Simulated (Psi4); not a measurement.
# Run report: MoHO3F, single-point calculation

The run: single-point calculation of MoHO3F, SMILES [O]=[Mo](=[O])([OH])[F]. Method and program: B3LYP/def2-TZVPP, RKS, dispersion D4, core potentials def2 (Psi4 1.11).

The geometry was optimised with PBE0/def2-TZVP.

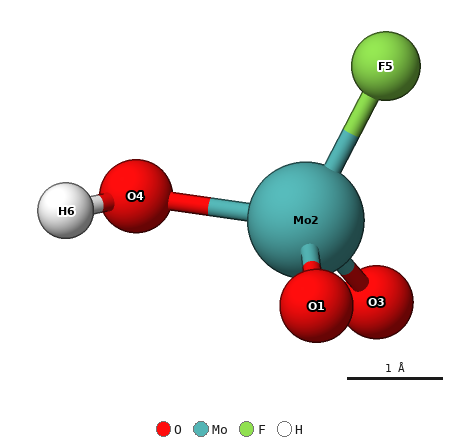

*The structure as given in the input (ball-and-stick view, seen on its broad side; atoms are numbered from 1 in the order of the input). Sticks mark near contacts.*

## Input (fhmoo3.py)
```python
import psi4

psi4.set_memory('4400 MB')
psi4.set_num_threads(2)
psi4.set_output_file('fhmoo3.out', False)

m = psi4.geometry("""
O      0.671022    -1.003352     1.368124
Mo     0.307051    -0.351924    -0.125367
O     -0.351060    -1.564729    -1.064209
O     -0.948033     1.007511     0.062927
F      1.842452     0.295072    -0.915559
H     -1.176705     1.431040     0.895047
symmetry c1
""")

options = {'basis': 'def2-TZVPP', 'scf_type': 'df', 'dft_radial_points': 99, 'dft_spherical_points': 590}
psi4.set_options(options)

e, wfn = psi4.energy('b3lyp-d4', molecule=m, return_wfn=True)
print(f'total energy {e:.8f} hartree = {e * 27.211386:.5f} eV')
```

Run on 2 threads of Intel Xeon @ 2.50GHz (Skylake/Cascade Lake), 176 GiB of memory available, shared host.

Command:
```bash
python fhmoo3.py
```

## What the program printed
```
Psi4 1.11 release

   => Loading Basis Set <=

    Name: DEF2-TZVPP
    Role: ORBITAL
    Keyword: BASIS

    !!!  WARNING: ECP capability is in beta. Please check occupations closely.  !!!

   => B3LYP-D4(BJ,EEQ)ATM: Empirical Dispersion <=

        a1 =       0.408680
        a2 =       4.538071
       alp =      16.000000
        s6 =       1.000000
        s8 =       2.029294
        s9 =       1.000000
        ga =       3.000000
        gc =       2.000000
        wf =       6.000000

         ---------------------------------------------------------
                                   SCF
                              RKS Reference
                        2 Threads,   4196 MiB Core
         ---------------------------------------------------------

  ==> Geometry <==

    Molecular point group: c1
    Full point group: C1

    Geometry (in Angstrom), charge = 0, multiplicity = 1:

       Center              X                  Y                   Z               Mass
    ------------   -----------------  -----------------  -----------------  -----------------
         O            0.346519773976    -0.687683196205     1.506153588580    15.994914619570
         MO          -0.017451226024    -0.036255196205     0.012662588580    97.905404820000
         O           -0.675562226024    -1.249060196205    -0.926179411420    15.994914619570
         O           -1.272535226024     1.323179803795     0.200956588580    15.994914619570
         F            1.517949773976     0.610740803795    -0.777529411420    18.998403162730
         H           -1.501207226024     1.746708803795     1.033076588580     1.007825032230

  Running in c1 symmetry.

  Rotational constants: A =      0.13008  B =      0.11681  C =      0.10767 [cm^-1]
  Rotational constants: A =   3899.59925  B =   3501.92603  C =   3227.91212 [MHz]
  Nuclear repulsion =  225.235957272953868

  Charge       = 0
  Multiplicity = 1
  Electrons    = 48
  Nalpha       = 24
  Nbeta        = 24

  ==> Algorithm <==

  SCF Algorithm Type is DF.
  DIIS enabled.
  MOM disabled.
  Fractional occupation disabled.
  Guess Type is SAD.
  Energy threshold   = 1.00e-06
  Density threshold  = 1.00e-06
  Integral threshold = 1.00e-12

  ==> Primary Basis <==

  Basis Set: DEF2-TZVPP
    Blend: DEF2-TZVPP
    Number of shells: 66
    Number of basis functions: 194
    Number of Cartesian functions: 230
    Spherical Harmonics?: true
    Max angular momentum: 4

  Core potential: DEF2-TZVPP
    Number of shells: 4
    Number of ECP primitives: 14
    Number of ECP core electrons: 28
    Max angular momentum: 3

  ==> DFT Potential <==

   => LibXC <=

    Version 7.1.2

   => Composite Functional: B3LYP-D4BJEEQATM <=

    B3LYP-d4bjeeqatm Hyb-GGA Exchange-Correlation Functional

    Deriv               =              1
    GGA                 =           TRUE
    Meta                =          FALSE

    Exchange Hybrid     =           TRUE
    MP2 Hybrid          =          FALSE

   => Exchange Functionals <=

    0.0800   Slater exchange
    0.7200         Becke 88

   => Exact (HF) Exchange <=

    0.2000               HF

   => Correlation Functionals <=

    0.1900   Vosko, Wilk & Nusair (VWN5_RPA)
    0.8100   Lee, Yang & Parr

   => LibXC Density Thresholds  <==

    XC_HYB_GGA_XC_B3LYP:  1.00E-15

   => Molecular Quadrature <=

    Radial Scheme          =       TREUTLER
    Pruning Scheme         =           NONE
    Nuclear Scheme         =       TREUTLER

    Blocking Scheme        =         OCTREE
    BS radius alpha        =              1
    Pruning alpha          =              1
    Radial Points          =             99
    Spherical Points       =            590
    Total Points           =         337739
    Total Blocks           =           2492
    Max Points             =            256
    Max Functions          =            187
    Weights Tolerance      =       1.00E-15

   => Loading Basis Set <=

    Name: (DEF2-TZVPP AUX)
    Role: JKFIT
    Keyword: DF_BASIS_SCF

  ==> Integral Setup <==

  DFHelper Memory: AOs need 0.170 GiB; user supplied 1.810 GiB.
  SCF_SUBTYPE=INCORE selected. In-core MEM_DF algorithm will be used.
  Using in-core AOs.

  ==> MemDFJK: Density-Fitted J/K Matrices <==

    J tasked:                   Yes
    K tasked:                   Yes
    wK tasked:                   No
    Memory [MiB]:              1853
    Algorithm:                 Core
    Schwarz Cutoff:           1E-12
    Mask sparsity (%):       4.1131
    Fitting Condition:        1E-10

   => Auxiliary Basis Set <=

  Basis Set: (DEF2-TZVPP AUX)
    Blend: DEF2-UNIVERSAL-JKFIT
    Number of shells: 155
    Number of basis functions: 581
    Number of Cartesian functions: 776
    Spherical Harmonics?: true
    Max angular momentum: 6

  Cached 100.0% of DFT collocation blocks in 1.264 [GiB].

  Minimum eigenvalue in the overlap matrix is 1.8439027879E-03.
  Reciprocal condition number of the overlap matrix is 3.3019027642E-04.
    Using symmetric orthogonalization.

  ==> Pre-Iterations <==

  SCF Guess: Superposition of Atomic Densities via on-the-fly atomic UHF (no occupation information).

   -------------------------
    Irrep   Nso     Nmo
   -------------------------
     A        194     194
   -------------------------
    Total     194     194
   -------------------------

  ==> Iterations <==

                           Total Energy        Delta E     RMS |[F,P]|

   @DF-RKS iter SAD:  -393.64740879269920   -3.93647e+02   0.00000e+00
   @DF-RKS iter   1:  -393.45605984777592    1.91349e-01   9.46053e-03 DIIS/ADIIS
   @DF-RKS iter   2:  -379.60094450752968    1.38551e+01   2.82116e-02 DIIS/ADIIS
   @DF-RKS iter   3:  -394.04326331150469   -1.44423e+01   7.06242e-03 DIIS/ADIIS
   @DF-RKS iter   4:  -394.22720323771620   -1.83940e-01   5.95124e-03 DIIS/ADIIS
   @DF-RKS iter   5:  -394.68419875338378   -4.56996e-01   9.76110e-04 DIIS/ADIIS
   @DF-RKS iter   6:  -394.66903398401672    1.51648e-02   1.42576e-03 DIIS/ADIIS
   @DF-RKS iter   7:  -394.69737716872720   -2.83432e-02   2.18630e-04 DIIS/ADIIS
   @DF-RKS iter   8:  -394.69785100867745   -4.73840e-04   9.60481e-05 DIIS
   @DF-RKS iter   9:  -394.69796335740648   -1.12349e-04   2.50875e-05 DIIS
   @DF-RKS iter  10:  -394.69797111552225   -7.75812e-06   8.09987e-06 DIIS
   @DF-RKS iter  11:  -394.69797203237169   -9.16849e-07   1.45869e-06 DIIS
   @DF-RKS iter  12:  -394.69797206079892   -2.84272e-08   3.06074e-07 DIIS
  Energy and wave function converged.

  ==> Post-Iterations <==

   Electrons on quadrature grid:
      Ntotal   =   47.9999984729 ; deviation = -1.527e-06

    Orbital Energies [Eh]
    ---------------------

    Doubly Occupied:

       1A    -24.702984     2A    -19.190544     3A    -19.181534
       4A    -19.174910     5A     -2.720886     6A     -1.734440
       7A     -1.728901     8A     -1.720330     9A     -1.182355
      10A     -1.035680    11A     -0.952370    12A     -0.942503
      13A     -0.569112    14A     -0.510644    15A     -0.486616
      16A     -0.482840    17A     -0.465686    18A     -0.443573
      19A     -0.412924    20A     -0.411578    21A     -0.395186
      22A     -0.375142    23A     -0.365038    24A     -0.343520

    Virtual:

      25A     -0.106658    26A     -0.100029    27A     -0.058514
      28A     -0.039298    29A     -0.015751    30A     -0.008903
      31A      0.019124    32A      0.037132    33A      0.038880
      34A      0.091975    35A      0.161042    36A      0.234996
      37A      0.244667    38A      0.250531    39A      0.279355
      40A      0.287420    41A      0.296124    42A      0.320624
      43A      0.328997    44A      0.396892    45A      0.445171
      46A      0.456015    47A      0.482841    48A      0.489208
      49A      0.513073    50A      0.527933    51A      0.548779
      52A      0.572916    53A      0.593707    54A      0.617259
      55A      0.662403    56A      0.680986    57A      0.738214
      58A      0.787736    59A      0.809947    60A      0.820269
      61A      0.830322    62A      0.851705    63A      0.874140
      64A      0.885708    65A      0.914017    66A      0.936155
      67A      0.950923    68A      0.989988    69A      1.041919
      70A      1.112647    71A      1.136967    72A      1.163146
      73A      1.211182    74A      1.264159    75A      1.318437
      76A      1.342454    77A      1.444048    78A      1.454107
      79A      1.501842    80A      1.526743    81A      1.575716
      82A      1.600803    83A      1.676611    84A      1.697382
      85A      1.797192    86A      1.832790    87A      1.873215
      88A      1.883352    89A      1.938680    90A      1.977648
      91A      2.023011    92A      2.045339    93A      2.050202
      94A      2.099890    95A      2.115031    96A      2.168688
      97A      2.216859    98A      2.242808    99A      2.336493
     100A      2.399439   101A      2.433869   102A      2.453920
     103A      2.468023   104A      2.498365   105A      2.533221
     106A      2.545001   107A      2.551020   108A      2.553123
     109A      2.671548   110A      2.675851   111A      2.721074
     112A      2.752667   113A      2.767520   114A      2.803007
     115A      2.847586   116A      2.911024   117A      2.920439
     118A      2.967126   119A      3.011741   120A      3.074754
     121A      3.102958   122A      3.163713   123A      3.167312
     124A      3.203758   125A      3.286078   126A      3.298593
     127A      3.364422   128A      3.445128   129A      3.468861
     130A      3.534371   131A      3.618982   132A      3.777301
     133A      3.863597   134A      3.987181   135A      4.129548
     136A      4.228099   137A      4.394993   138A      4.606061
     139A      4.739823   140A      4.838086   141A      5.080147
     142A      5.087914   143A      5.093711   144A      5.100028
     145A      5.148078   146A      5.173061   147A      5.183438
     148A      5.232700   149A      5.250107   150A      5.256211
     151A      5.367177   152A      5.440978   153A      5.469796
     154A      5.514831   155A      5.565258   156A      5.681247
     157A      5.873036   158A      5.981359   159A      6.225627
     160A      6.231942   161A      6.291354   162A      6.304360
     163A      6.338647   164A      6.457412   165A      6.516769
     166A      6.570584   167A      6.601170   168A      6.711885
     169A      6.719773   170A      6.731504   171A      6.768638
     172A      6.807204   173A      6.837915   174A      6.838425
     175A      6.860154   176A      6.861611   177A      6.960107
     178A      6.975022   179A      7.012605   180A      7.050455
     181A      7.169275   182A      7.208543   183A      7.321848
     184A      8.265324   185A      8.270232   186A      8.561081
     187A      8.571244   188A      8.910797   189A     24.959097
     190A     43.489710   191A     43.789667   192A     43.833999
     193A     56.937378   194A     84.324041

    Final Occupation by Irrep:
              A
    DOCC [    24 ]
    NA   [    24 ]
    NB   [    24 ]

  @DF-RKS Final Energy:  -394.69797206079892

   => Energetics <=

    Nuclear Repulsion Energy =            225.2359572729538684
    One-Electron Energy =               -1015.0039295609184364
    Two-Electron Energy =                 431.1047844276386058
    DFT Exchange-Correlation Energy =     -36.0264674653594810
    Empirical Dispersion Energy =          -0.0083167351134874
    VV10 Nonlocal Energy =                  0.0000000000000000
    Total Energy =                       -394.6979720607989179

Computation Completed

Properties will be evaluated at   0.000000,   0.000000,   0.000000 [a0]

Properties computed using the SCF density matrix

 Multipole Moments:

 ------------------------------------------------------------------------------------
     Multipole            Electronic (a.u.)      Nuclear  (a.u.)        Total (a.u.)
 ------------------------------------------------------------------------------------

 L = 1.  Multiply by 2.5417464519 to convert [e a0] to [Debye]
 Dipole X            :          1.3292613           -1.6943244           -0.3650631
 Dipole Y            :         -2.5148464            3.4530863            0.9382399
 Dipole Z            :         -0.3795998            0.8693387            0.4897389
 Magnitude           :                                                    1.1195577

 ------------------------------------------------------------------------------------

	total time  =         18 seconds =       0.30 minutes
```

## Standard output
```
total energy -394.69797206 hartree = -10740.27887 eV
```

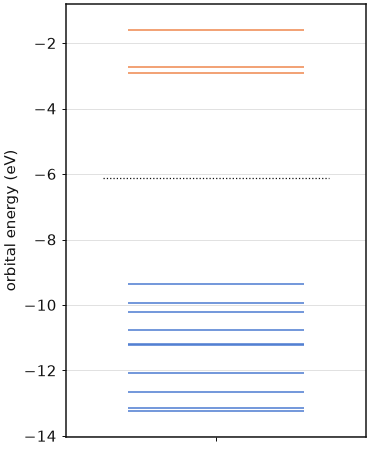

*Orbital energies near the frontier; the dotted line parts filled from empty levels, and levels within 0.02 eV of each other stand side by side.*

Highest filled −9.35 eV, lowest empty −2.90 eV, 6.45 eV apart.

## Results in brief

```json
{"quantity": "outcome", "value": "converged"}
{"quantity": "total energy", "value": "−394.697972 hartree"}
{"quantity": "dispersion energy", "value": "−0.008317 hartree"}
{"quantity": "basis functions", "value": "194"}
{"quantity": "HOMO", "value": "−9.35 eV"}
{"quantity": "LUMO", "value": "−2.90 eV"}
{"quantity": "dipole moment", "value": "2.85 D"}
{"quantity": "wall time", "value": "20 s (CPU time 59 s)"}
{"quantity": "peak memory", "value": "1.7 GiB"}
```
